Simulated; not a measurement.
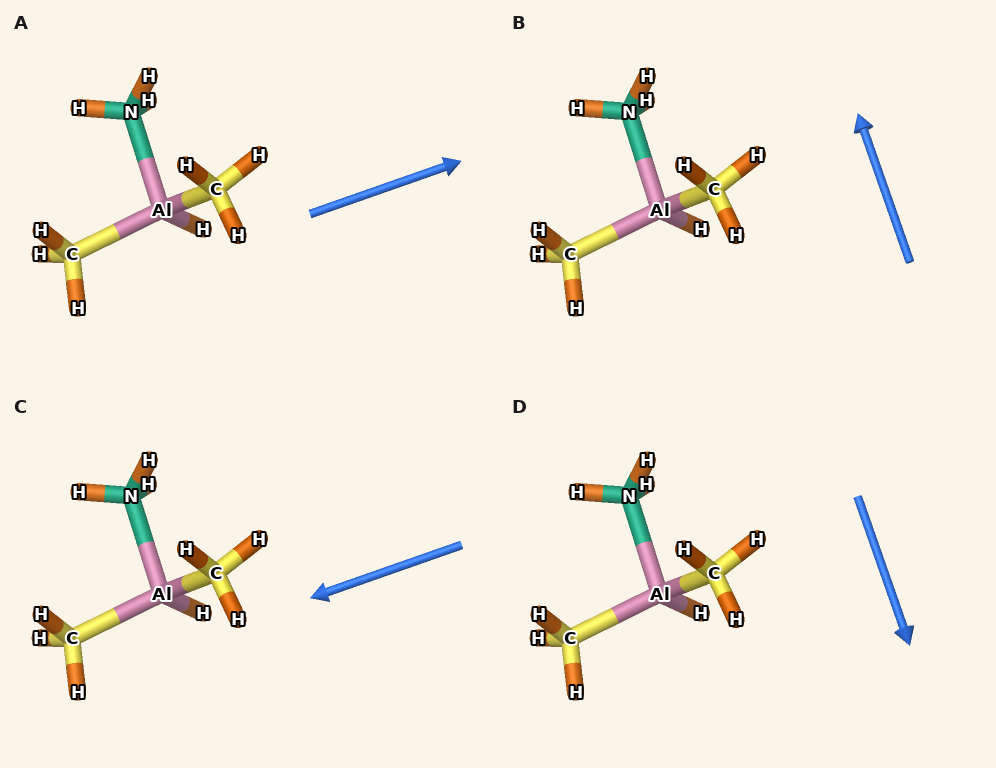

The same molecule four times, each with an arrow. The computed geometry is a stationary point of PBE0-D4/def2-TZVP, a saddle point of order 1. Properties computed with RKS PBE0-D4/def2-TZVP.

**Which arrow points along the dipole moment, from the negative to the positive end?**

B. The dipole moment is 5.10 D.

Timing: a run of the PBE0-D4/def2-TZVP vibrational analysis behind this (14 atoms in its input) took 2.1 min of wall time on 4 threads of Arm Neoverse V2. The host was shared, and the program was a development build.
